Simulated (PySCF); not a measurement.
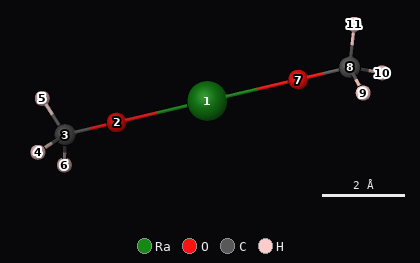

Figure 1. The input geometry (ball-and-stick view, seen at a tilt; atoms are numbered from 1 in the order of the input). Sticks mark near contacts. Bond lengths as drawn: C–H 1.13 Å, C–O 1.38 Å and O–Ra 2.43 Å.

**Single-point calculation of C2H6O2Ra**

The run: single-point calculation of C2H6O2Ra (Ra(OCH3)2). Method and program: RKS PBE, Ra CRENBL with ECP78, O def2-SVP, C def2-SVP, H def2-SVP; non-relativistic Hamiltonian with a scalar-relativistic core potential; density fitting (PySCF 2.14.0).

The run did not end well.

## Input file
```python
mol = gto.M(atom='''
Ra    -0.00000     0.00000    -0.00000
O      0.00000    -0.00000     2.43419
C      0.00000    -0.00000     3.81424
H     -1.00268    -0.24099     4.26670
H      0.71004    -0.74785     4.26670
H      0.29264     0.98884     4.26670
O     -0.00000     0.00000    -2.43419
C     -0.00000     0.00000    -3.81424
H     -1.00267     0.24100    -4.26670
H      0.71005     0.74784    -4.26670
H      0.29262    -0.98884    -4.26670''',
    basis={'Ra': 'CRENBL', 'O': 'def2-SVP', 'C': 'def2-SVP', 'H': 'def2-SVP'},
    ecp={'Ra': 'CRENBL'},
    charge=0, spin=0)
mf = dft.RKS(mol, xc='PBE')
mf.grids.atom_grid = (50, 194)  # f atoms: at least (60, 302), unpruned
mf = mf.density_fit()  # Ra AutoAux, O def2-universal-JKFIT, C def2-universal-JKFIT, H def2-universal-JKFIT
mf.conv_tol = 1e-08; mf.max_cycle = 3
mf.kernel(dm0)
```

The script is an equivalent of the set-up of the self-consistent field. The run itself was carried out by a driver, which started from the orbitals of the step before it where there was one and computed the further properties.

Hardware: 2 threads of Arm Neoverse V2, 24 GiB of memory available, shared host.

Launched with:
```bash
OMP_NUM_THREADS=2 python <driver script>
```

## What the program printed
```
init E= -260.932311031682
cycle= 1 E= -251.642258679225  delta_E= 9.29  |g|= 2.71  |ddm|= 43.6
  HOMO = -0.179807989087295  LUMO = -0.174937587874824  gap/eV = 0.13253
cycle= 2 E= -240.513151177696  delta_E= 11.1  |g|= 6.04  |ddm|= 45.3
  HOMO = -0.285189625132089  LUMO = -0.0600179314707567  gap/eV = 6.12723
cycle= 3 E= -253.776410737003  delta_E= -13.3  |g|= 0.887  |ddm|= 7.28
SCF not converged.
```

## Outcome

- outcome: not converged
- wall time: 1 s (CPU time 2 s)
- peak memory: 2.8 GiB

## Diagnosis

Some settings of this run were drawn to be unusual or wrong. The run did not converge. Its last values are not results. The SCF reached its limit of 3 cycles.
